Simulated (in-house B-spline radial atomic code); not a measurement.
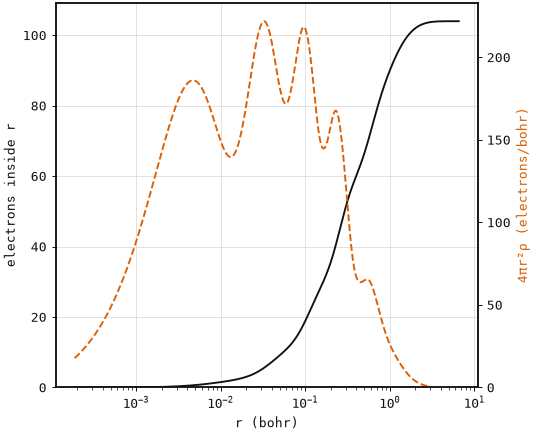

The bohrium ion Bh³⁺ in the configuration [Rn] 5f14 6d4 (high spin). Computed with an in-house B-spline radial code: scalar-relativistic (spin-free one-electron X2C) Hartree-Fock, spin-polarised, average of configuration, Fermi nucleus, basis-set limit. Radial functions and radii carry no picture-change correction.

The plot shows the number of electrons inside radius r (solid) and the radial density 4πr²ρ (dashed).

Q: Describe it and give its main numbers.

Answer: The count levels off at 104 electrons. Half of them lie within 0.308 bohr, 90 % within 1.16 bohr and 99 % within 2.34 bohr. The radial density has minima at 0.013, 0.059, 0.16 and 0.45 bohr, where the count stands at 2.0, 10.7, 30.2 and 63.2; these part the shells that the density resolves.

The run behind this took 0.87 s of wall time on one thread (processor not recorded).
